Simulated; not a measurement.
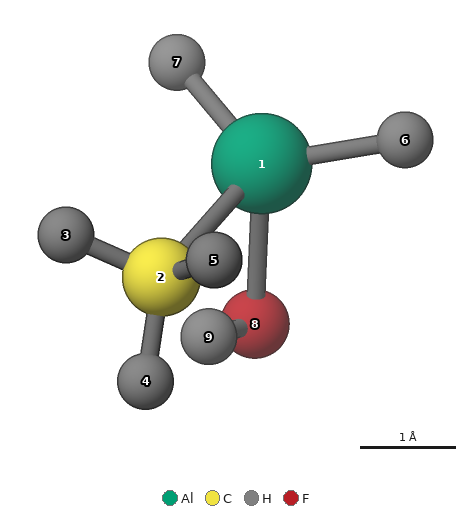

Figure 1. The input geometry (ball-and-stick view, seen at a tilt; atoms are numbered from 1 in the order of the input). Sticks mark near contacts. Bond lengths as drawn: Al–C 2.08 Å, Al–F 1.96 Å, Al–H 1.58 Å, C–H 1.10 to 1.11 Å and F–H 1.05 Å.

Run report: CH6AlF, molecular dynamics (part 1 of 3)

- system: CH6AlF
- method: RKS B3LYP-D4/def2-SVP

It belongs to a series of runs on one base structure; here: dynamics from the highest image of the converged band. Figures and captions count atoms from 1; the log counts them from 0 in places.

Input:
```yaml
crystal:
  periodic: [false, false, false]
  atoms:
    - { symbol: Al, position_ang: [-0.122629, -0.174333, 0.130892] }
    - { symbol: C, position_ang: [-0.040102, -0.04115, 2.204597] }
    - { symbol: H, position_ang: [-1.02012, 0.342459, 2.532174] }
    - { symbol: H, position_ang: [0.242575, -0.797728, 2.967715] }
    - { symbol: H, position_ang: [0.7182, 0.749755, 2.340962] }
    - { symbol: H, position_ang: [1.204392, 0.272524, -0.603105] }
    - { symbol: H, position_ang: [-1.569439, 0.039641, -0.468713] }
    - { symbol: F, position_ang: [0.077856, -2.062509, 0.614434] }
    - { symbol: H, position_ang: [0.078869, -1.488359, 1.496244] }
basis:
  gaussian: { orbitals: def2-SVP }
hamiltonian:
  xc: b3lyp
  dispersion: d4
md:
  timestep: 0.5
  n_steps: 200
  ensemble: nve
  temperature: 100.0
  initial_velocities: maxwell_boltzmann
  seed: 7208
```

Run on 1 thread of Arm Neoverse V1, 24 GiB of memory available, shared host.

Launched with:
```bash
dft run input.yaml --threads 1 --pin off --max-ram 2048MiB --backend cpu --events-out ev --progress --plain --runs-dir out
```

Log:
```
Engine: dft, aarch64-unknown-linux-gnu
Functional definition: B3LYP
  parameter a0 = 0.2
  parameter ax = 0.72
  parameter ac = 0.81
  exchange = (1 - a0 - ax)*slater_x + ax*b88_x + a0*exact_x
  correlation = (1 - ac)*vwn_rpa_c + ac*lyp_c
805 factors; integrals over basis functions are off by at most 3.5e-4 eV
mean field evaluation 1: about -10438.8107 eV, gradient 4.9e1 eV
mean field evaluation 2: about -10436.6131 eV, gradient 5.5e1 eV
mean field evaluation 4: about -10444.2006 eV, gradient 5.2e-1 eV
mean field evaluation 8: about -10444.2071 eV, gradient 1.9e-2 eV
mean field -10444.20705851 eV, -383.8175300623 hartree, gradient 6.6e-5 eV, S^2 0.000000; 0 other end points of the search recorded, 0 dependent functions left out
the calculation of the forces begins
reference -10444.20729598 eV, -383.8175387892 hartree; 17, 17 occupied and 59, 59 virtual orbitals, 805 factors
md step     0: t =     0.00 fs  T =   100.0 K  F+E_penalty+E_count = -10444.39793327 eV  E_kin = 0.090482 eV  conserved = -10444.30745127 eV  (22 SCF iters)
these checks for a lower state are left out or cut short: starts, cluster_reference, orbital_swaps, neighbouring_geometries, increment
805 factors; integrals over basis functions are off by at most 3.5e-4 eV
mean field evaluation 16: about -10444.2050 eV, gradient 5.4e-2 eV
mean field -10444.20498977 eV, -383.8174540376 hartree, gradient 4.0e-5 eV, S^2 0.000000; 0 other end points of the search recorded, 0 dependent functions left out
the calculation of the forces begins
reference -10444.20522690 eV, -383.8174627520 hartree; 17, 17 occupied and 59, 59 virtual orbitals, 805 factors
md step     1: t =     0.50 fs  T =    97.8 K  F+E_penalty+E_count = -10444.39594641 eV  E_kin = 0.088505 eV  conserved = -10444.30744131 eV  (23 SCF iters)
[... from here on the SCF iterations and repeated set-up lines of each step are left out, up to the last step ...]
md step     2: t =     1.00 fs  T =    91.6 K  F+E_penalty+E_count = -10444.39023234 eV  E_kin = 0.082863 eV  conserved = -10444.30736907 eV  (23 SCF iters)
md step     3: t =     1.50 fs  T =    82.6 K  F+E_penalty+E_count = -10444.38200420 eV  E_kin = 0.074750 eV  conserved = -10444.30725424 eV  (23 SCF iters)
md step     4: t =     2.00 fs  T =    72.9 K  F+E_penalty+E_count = -10444.37311893 eV  E_kin = 0.065985 eV  conserved = -10444.30713378 eV  (23 SCF iters)
md step     5: t =     2.50 fs  T =    64.6 K  F+E_penalty+E_count = -10444.36549177 eV  E_kin = 0.058442 eV  conserved = -10444.30704962 eV  (23 SCF iters)
md step     6: t =     3.00 fs  T =    59.0 K  F+E_penalty+E_count = -10444.36045313 eV  E_kin = 0.053424 eV  conserved = -10444.30702942 eV  (23 SCF iters)
md step     7: t =     3.50 fs  T =    56.6 K  F+E_penalty+E_count = -10444.35832376 eV  E_kin = 0.051249 eV  conserved = -10444.30707526 eV  (25 SCF iters)
md step     8: t =     4.00 fs  T =    56.6 K  F+E_penalty+E_count = -10444.35838579 eV  E_kin = 0.051222 eV  conserved = -10444.30716411 eV  (24 SCF iters)
md step     9: t =     4.50 fs  T =    57.4 K  F+E_penalty+E_count = -10444.35923925 eV  E_kin = 0.051979 eV  conserved = -10444.30725985 eV  (24 SCF iters)
md step    10: t =     5.00 fs  T =    57.5 K  F+E_penalty+E_count = -10444.35936293 eV  E_kin = 0.052034 eV  conserved = -10444.30732894 eV  (24 SCF iters)
md step    11: t =     5.50 fs  T =    55.6 K  F+E_penalty+E_count = -10444.35764442 eV  E_kin = 0.050294 eV  conserved = -10444.30735091 eV  (24 SCF iters)
md step    12: t =     6.00 fs  T =    51.3 K  F+E_penalty+E_count = -10444.35370850 eV  E_kin = 0.046386 eV  conserved = -10444.30732248 eV  (25 SCF iters)
md step    13: t =     6.50 fs  T =    45.0 K  F+E_penalty+E_count = -10444.34797736 eV  E_kin = 0.040722 eV  conserved = -10444.30725534 eV  (24 SCF iters)
md step    14: t =     7.00 fs  T =    37.9 K  F+E_penalty+E_count = -10444.34149165 eV  E_kin = 0.034321 eV  conserved = -10444.30717056 eV  (21 SCF iters)
md step    15: t =     7.50 fs  T =    31.5 K  F+E_penalty+E_count = -10444.33557686 eV  E_kin = 0.028484 eV  conserved = -10444.30709245 eV  (22 SCF iters)
md step    16: t =     8.00 fs  T =    27.0 K  F+E_penalty+E_count = -10444.33145878 eV  E_kin = 0.024417 eV  conserved = -10444.30704206 eV  (22 SCF iters)
md step    17: t =     8.50 fs  T =    25.3 K  F+E_penalty+E_count = -10444.32992907 eV  E_kin = 0.022897 eV  conserved = -10444.30703240 eV  (22 SCF iters)
md step    18: t =     9.00 fs  T =    26.6 K  F+E_penalty+E_count = -10444.33113870 eV  E_kin = 0.024073 eV  conserved = -10444.30706564 eV  (21 SCF iters)
md step    19: t =     9.50 fs  T =    30.3 K  F+E_penalty+E_count = -10444.33456575 eV  E_kin = 0.027433 eV  conserved = -10444.30713243 eV  (23 SCF iters)
md step    20: t =    10.00 fs  T =    35.3 K  F+E_penalty+E_count = -10444.33916753 eV  E_kin = 0.031954 eV  conserved = -10444.30721356 eV  (22 SCF iters)
md step    21: t =    10.50 fs  T =    40.2 K  F+E_penalty+E_count = -10444.34368774 eV  E_kin = 0.036404 eV  conserved = -10444.30728423 eV  (20 SCF iters)
md step    22: t =    11.00 fs  T =    43.9 K  F+E_penalty+E_count = -10444.34704784 eV  E_kin = 0.039727 eV  conserved = -10444.30732088 eV  (22 SCF iters)
md step    23: t =    11.50 fs  T =    45.8 K  F+E_penalty+E_count = -10444.34871212 eV  E_kin = 0.041402 eV  conserved = -10444.30730975 eV  (22 SCF iters)
md step    24: t =    12.00 fs  T =    46.0 K  F+E_penalty+E_count = -10444.34889424 eV  E_kin = 0.041640 eV  conserved = -10444.30725392 eV  (23 SCF iters)
md step    25: t =    12.50 fs  T =    45.7 K  F+E_penalty+E_count = -10444.34849847 eV  E_kin = 0.041324 eV  conserved = -10444.30717485 eV  (24 SCF iters)
md step    26: t =    13.00 fs  T =    46.1 K  F+E_penalty+E_count = -10444.34878117 eV  E_kin = 0.041677 eV  conserved = -10444.30710461 eV  (21 SCF iters)
md step    27: t =    13.50 fs  T =    48.4 K  F+E_penalty+E_count = -10444.35085272 eV  E_kin = 0.043781 eV  conserved = -10444.30707182 eV  (21 SCF iters)
md step    28: t =    14.00 fs  T =    53.2 K  F+E_penalty+E_count = -10444.35523523 eV  E_kin = 0.048146 eV  conserved = -10444.30708877 eV  (21 SCF iters)
md step    29: t =    14.50 fs  T =    60.3 K  F+E_penalty+E_count = -10444.36166939 eV  E_kin = 0.054522 eV  conserved = -10444.30714771 eV  (21 SCF iters)
md step    30: t =    15.00 fs  T =    68.5 K  F+E_penalty+E_count = -10444.36922913 eV  E_kin = 0.062002 eV  conserved = -10444.30722710 eV  (21 SCF iters)
md step    31: t =    15.50 fs  T =    76.6 K  F+E_penalty+E_count = -10444.37665468 eV  E_kin = 0.069353 eV  conserved = -10444.30730177 eV  (21 SCF iters)
md step    32: t =    16.00 fs  T =    83.3 K  F+E_penalty+E_count = -10444.38274969 eV  E_kin = 0.075399 eV  conserved = -10444.30735118 eV  (23 SCF iters)
md step    33: t =    16.50 fs  T =    87.7 K  F+E_penalty+E_count = -10444.38671054 eV  E_kin = 0.079347 eV  conserved = -10444.30736379 eV  (23 SCF iters)
md step    34: t =    17.00 fs  T =    89.5 K  F+E_penalty+E_count = -10444.38831200 eV  E_kin = 0.080973 eV  conserved = -10444.30733905 eV  (25 SCF iters)
md step    35: t =    17.50 fs  T =    89.1 K  F+E_penalty+E_count = -10444.38791856 eV  E_kin = 0.080632 eV  conserved = -10444.30728672 eV  (24 SCF iters)
md step    36: t =    18.00 fs  T =    87.4 K  F+E_penalty+E_count = -10444.38633080 eV  E_kin = 0.079107 eV  conserved = -10444.30722399 eV  (24 SCF iters)
md step    37: t =    18.50 fs  T =    85.5 K  F+E_penalty+E_count = -10444.38451562 eV  E_kin = 0.077345 eV  conserved = -10444.30717030 eV  (24 SCF iters)
md step    38: t =    19.00 fs  T =    84.2 K  F+E_penalty+E_count = -10444.38330187 eV  E_kin = 0.076160 eV  conserved = -10444.30714161 eV  (23 SCF iters)
md step    39: t =    19.50 fs  T =    84.0 K  F+E_penalty+E_count = -10444.38313141 eV  E_kin = 0.075986 eV  conserved = -10444.30714531 eV  (23 SCF iters)
md step    40: t =    20.00 fs  T =    84.8 K  F+E_penalty+E_count = -10444.38394149 eV  E_kin = 0.076763 eV  conserved = -10444.30717872 eV  (23 SCF iters)
md step    41: t =    20.50 fs  T =    86.2 K  F+E_penalty+E_count = -10444.38521283 eV  E_kin = 0.077984 eV  conserved = -10444.30722858 eV  (22 SCF iters)
md step    42: t =    21.00 fs  T =    87.2 K  F+E_penalty+E_count = -10444.38617994 eV  E_kin = 0.078905 eV  conserved = -10444.30727471 eV  (22 SCF iters)
md step    43: t =    21.50 fs  T =    87.1 K  F+E_penalty+E_count = -10444.38614842 eV  E_kin = 0.078852 eV  conserved = -10444.30729594 eV  (22 SCF iters)
md step    44: t =    22.00 fs  T =    85.7 K  F+E_penalty+E_count = -10444.38482030 eV  E_kin = 0.077542 eV  conserved = -10444.30727880 eV  (21 SCF iters)
md step    45: t =    22.50 fs  T =    83.2 K  F+E_penalty+E_count = -10444.38249510 eV  E_kin = 0.075270 eV  conserved = -10444.30722526 eV  (21 SCF iters)
md step    46: t =    23.00 fs  T =    80.5 K  F+E_penalty+E_count = -10444.38002660 eV  E_kin = 0.072870 eV  conserved = -10444.30715641 eV  (22 SCF iters)
md step    47: t =    23.50 fs  T =    78.9 K  F+E_penalty+E_count = -10444.37849402 eV  E_kin = 0.071389 eV  conserved = -10444.30710534 eV  (24 SCF iters)
md step    48: t =    24.00 fs  T =    79.1 K  F+E_penalty+E_count = -10444.37869769 eV  E_kin = 0.071597 eV  conserved = -10444.30710093 eV  (23 SCF iters)
md step    49: t =    24.50 fs  T =    81.3 K  F+E_penalty+E_count = -10444.38072523 eV  E_kin = 0.073575 eV  conserved = -10444.30715021 eV  (24 SCF iters)
md step    50: t =    25.00 fs  T =    84.7 K  F+E_penalty+E_count = -10444.38384833 eV  E_kin = 0.076616 eV  conserved = -10444.30723189 eV  (24 SCF iters)
md step    51: t =    25.50 fs  T =    87.9 K  F+E_penalty+E_count = -10444.38684453 eV  E_kin = 0.079538 eV  conserved = -10444.30730666 eV  (25 SCF iters)
md step    52: t =    26.00 fs  T =    89.8 K  F+E_penalty+E_count = -10444.38858798 eV  E_kin = 0.081249 eV  conserved = -10444.30733879 eV  (24 SCF iters)
md step    53: t =    26.50 fs  T =    89.8 K  F+E_penalty+E_count = -10444.38858880 eV  E_kin = 0.081274 eV  conserved = -10444.30731496 eV  (24 SCF iters)
md step    54: t =    27.00 fs  T =    88.4 K  F+E_penalty+E_count = -10444.38720030 eV  E_kin = 0.079951 eV  conserved = -10444.30724905 eV  (25 SCF iters)
md step    55: t =    27.50 fs  T =    86.5 K  F+E_penalty+E_count = -10444.38541781 eV  E_kin = 0.078246 eV  conserved = -10444.30717191 eV  (24 SCF iters)
md step    56: t =    28.00 fs  T =    85.4 K  F+E_penalty+E_count = -10444.38441807 eV  E_kin = 0.077304 eV  conserved = -10444.30711413 eV  (25 SCF iters)
md step    57: t =    28.50 fs  T =    86.2 K  F+E_penalty+E_count = -10444.38509448 eV  E_kin = 0.078002 eV  conserved = -10444.30709267 eV  (24 SCF iters)
md step    58: t =    29.00 fs  T =    89.2 K  F+E_penalty+E_count = -10444.38779053 eV  E_kin = 0.080683 eV  conserved = -10444.30710783 eV  (24 SCF iters)
md step    59: t =    29.50 fs  T =    94.1 K  F+E_penalty+E_count = -10444.39228274 eV  E_kin = 0.085134 eV  conserved = -10444.30714907 eV  (25 SCF iters)
md step    60: t =    30.00 fs  T =   100.3 K  F+E_penalty+E_count = -10444.39793511 eV  E_kin = 0.090732 eV  conserved = -10444.30720292 eV  (22 SCF iters)
md step    61: t =    30.50 fs  T =   106.8 K  F+E_penalty+E_count = -10444.40390910 eV  E_kin = 0.096652 eV  conserved = -10444.30725745 eV  (25 SCF iters)
md step    62: t =    31.00 fs  T =   112.8 K  F+E_penalty+E_count = -10444.40935777 eV  E_kin = 0.102055 eV  conserved = -10444.30730262 eV  (23 SCF iters)
md step    63: t =    31.50 fs  T =   117.4 K  F+E_penalty+E_count = -10444.41359209 eV  E_kin = 0.106263 eV  conserved = -10444.30732904 eV  (23 SCF iters)
md step    64: t =    32.00 fs  T =   120.4 K  F+E_penalty+E_count = -10444.41623244 eV  E_kin = 0.108904 eV  conserved = -10444.30732851 eV  (23 SCF iters)
md step    65: t =    32.50 fs  T =   121.6 K  F+E_penalty+E_count = -10444.41733433 eV  E_kin = 0.110037 eV  conserved = -10444.30729728 eV  (24 SCF iters)
md step    66: t =    33.00 fs  T =   121.8 K  F+E_penalty+E_count = -10444.41743266 eV  E_kin = 0.110191 eV  conserved = -10444.30724181 eV  (23 SCF iters)
md step    67: t =    33.50 fs  T =   121.8 K  F+E_penalty+E_count = -10444.41742238 eV  E_kin = 0.110240 eV  conserved = -10444.30718242 eV  (24 SCF iters)
md step    68: t =    34.00 fs  T =   122.8 K  F+E_penalty+E_count = -10444.41823488 eV  E_kin = 0.111087 eV  conserved = -10444.30714828 eV  (24 SCF iters)
md step    69: t =    34.50 fs  T =   125.1 K  F+E_penalty+E_count = -10444.42039290 eV  E_kin = 0.113230 eV  conserved = -10444.30716275 eV  (23 SCF iters)
md step    70: t =    35.00 fs  T =   128.7 K  F+E_penalty+E_count = -10444.42366802 eV  E_kin = 0.116443 eV  conserved = -10444.30722536 eV  (23 SCF iters)
md step    71: t =    35.50 fs  T =   132.4 K  F+E_penalty+E_count = -10444.42709931 eV  E_kin = 0.119794 eV  conserved = -10444.30730561 eV  (23 SCF iters)
md step    72: t =    36.00 fs  T =   134.9 K  F+E_penalty+E_count = -10444.42945574 eV  E_kin = 0.122097 eV  conserved = -10444.30735829 eV  (23 SCF iters)
md step    73: t =    36.50 fs  T =   135.4 K  F+E_penalty+E_count = -10444.42990780 eV  E_kin = 0.122554 eV  conserved = -10444.30735429 eV  (23 SCF iters)
md step    74: t =    37.00 fs  T =   133.9 K  F+E_penalty+E_count = -10444.42845623 eV  E_kin = 0.121153 eV  conserved = -10444.30730336 eV  (23 SCF iters)
md step    75: t =    37.50 fs  T =   131.0 K  F+E_penalty+E_count = -10444.42579542 eV  E_kin = 0.118549 eV  conserved = -10444.30724644 eV  (23 SCF iters)
md step    76: t =    38.00 fs  T =   127.7 K  F+E_penalty+E_count = -10444.42272961 eV  E_kin = 0.115509 eV  conserved = -10444.30722059 eV  (23 SCF iters)
md step    77: t =    38.50 fs  T =   124.2 K  F+E_penalty+E_count = -10444.41964027 eV  E_kin = 0.112411 eV  conserved = -10444.30722937 eV  (23 SCF iters)
md step    78: t =    39.00 fs  T =   120.7 K  F+E_penalty+E_count = -10444.41643138 eV  E_kin = 0.109186 eV  conserved = -10444.30724506 eV  (23 SCF iters)
md step    79: t =    39.50 fs  T =   116.8 K  F+E_penalty+E_count = -10444.41292516 eV  E_kin = 0.105688 eV  conserved = -10444.30723712 eV  (23 SCF iters)
md step    80: t =    40.00 fs  T =   112.8 K  F+E_penalty+E_count = -10444.40930364 eV  E_kin = 0.102106 eV  conserved = -10444.30719759 eV  (23 SCF iters)
md step    81: t =    40.50 fs  T =   109.5 K  F+E_penalty+E_count = -10444.40622245 eV  E_kin = 0.099078 eV  conserved = -10444.30714484 eV  (23 SCF iters)
md step    82: t =    41.00 fs  T =   107.7 K  F+E_penalty+E_count = -10444.40453301 eV  E_kin = 0.097424 eV  conserved = -10444.30710885 eV  (23 SCF iters)
md step    83: t =    41.50 fs  T =   108.0 K  F+E_penalty+E_count = -10444.40481872 eV  E_kin = 0.097704 eV  conserved = -10444.30711444 eV  (22 SCF iters)
md step    84: t =    42.00 fs  T =   110.3 K  F+E_penalty+E_count = -10444.40700870 eV  E_kin = 0.099839 eV  conserved = -10444.30716964 eV  (23 SCF iters)
md step    85: t =    42.50 fs  T =   113.8 K  F+E_penalty+E_count = -10444.41025073 eV  E_kin = 0.102988 eV  conserved = -10444.30726251 eV  (24 SCF iters)
md step    86: t =    43.00 fs  T =   116.9 K  F+E_penalty+E_count = -10444.41310194 eV  E_kin = 0.105738 eV  conserved = -10444.30736372 eV  (23 SCF iters)
md step    87: t =    43.50 fs  T =   117.8 K  F+E_penalty+E_count = -10444.41399853 eV  E_kin = 0.106565 eV  conserved = -10444.30743338 eV  (24 SCF iters)
md step    88: t =    44.00 fs  T =   115.4 K  F+E_penalty+E_count = -10444.41188715 eV  E_kin = 0.104454 eV  conserved = -10444.30743340 eV  (23 SCF iters)
md step    89: t =    44.50 fs  T =   109.9 K  F+E_penalty+E_count = -10444.40681606 eV  E_kin = 0.099471 eV  conserved = -10444.30734478 eV  (24 SCF iters)
md step    90: t =    45.00 fs  T =   102.8 K  F+E_penalty+E_count = -10444.40020888 eV  E_kin = 0.093022 eV  conserved = -10444.30718654 eV  (23 SCF iters)
md step    91: t =    45.50 fs  T =    96.7 K  F+E_penalty+E_count = -10444.39454162 eV  E_kin = 0.087519 eV  conserved = -10444.30702225 eV  (23 SCF iters)
md step    92: t =    46.00 fs  T =    94.4 K  F+E_penalty+E_count = -10444.39234314 eV  E_kin = 0.085404 eV  conserved = -10444.30693897 eV  (23 SCF iters)
md step    93: t =    46.50 fs  T =    97.1 K  F+E_penalty+E_count = -10444.39486865 eV  E_kin = 0.087873 eV  conserved = -10444.30699605 eV  (24 SCF iters)
md step    94: t =    47.00 fs  T =   103.9 K  F+E_penalty+E_count = -10444.40121484 eV  E_kin = 0.094037 eV  conserved = -10444.30717804 eV  (24 SCF iters)
md step    95: t =    47.50 fs  T =   111.8 K  F+E_penalty+E_count = -10444.40856782 eV  E_kin = 0.101173 eV  conserved = -10444.30739482 eV  (22 SCF iters)
md step    96: t =    48.00 fs  T =   117.2 K  F+E_penalty+E_count = -10444.41356535 eV  E_kin = 0.106027 eV  conserved = -10444.30753788 eV  (23 SCF iters)
md step    97: t =    48.50 fs  T =   117.6 K  F+E_penalty+E_count = -10444.41395401 eV  E_kin = 0.106410 eV  conserved = -10444.30754394 eV  (23 SCF iters)
md step    98: t =    49.00 fs  T =   112.9 K  F+E_penalty+E_count = -10444.40958178 eV  E_kin = 0.102161 eV  conserved = -10444.30742120 eV  (24 SCF iters)
md step    99: t =    49.50 fs  T =   105.1 K  F+E_penalty+E_count = -10444.40230635 eV  E_kin = 0.095075 eV  conserved = -10444.30723164 eV  (23 SCF iters)
md step   100: t =    50.00 fs  T =    97.3 K  F+E_penalty+E_count = -10444.39505922 eV  E_kin = 0.088005 eV  conserved = -10444.30705402 eV  (21 SCF iters)
md step   101: t =    50.50 fs  T =    92.5 K  F+E_penalty+E_count = -10444.39061431 eV  E_kin = 0.083661 eV  conserved = -10444.30695335 eV  (21 SCF iters)
md step   102: t =    51.00 fs  T =    92.4 K  F+E_penalty+E_count = -10444.39055228 eV  E_kin = 0.083589 eV  conserved = -10444.30696344 eV  (20 SCF iters)
md step   103: t =    51.50 fs  T =    96.9 K  F+E_penalty+E_count = -10444.39471660 eV  E_kin = 0.087636 eV  conserved = -10444.30708030 eV  (21 SCF iters)
md step   104: t =    52.00 fs  T =   103.9 K  F+E_penalty+E_count = -10444.40128008 eV  E_kin = 0.094017 eV  conserved = -10444.30726287 eV  (21 SCF iters)
md step   105: t =    52.50 fs  T =   110.5 K  F+E_penalty+E_count = -10444.40740687 eV  E_kin = 0.099965 eV  conserved = -10444.30744196 eV  (24 SCF iters)
md step   106: t =    53.00 fs  T =   113.6 K  F+E_penalty+E_count = -10444.41035174 eV  E_kin = 0.102810 eV  conserved = -10444.30754147 eV  (24 SCF iters)
```

The B3LYP-D4/def2-SVP dynamics run behind this (9 atoms in its input) took 7.4 min of wall time on one thread of Arm Neoverse V1. The machine was shared, and the program was a development build.
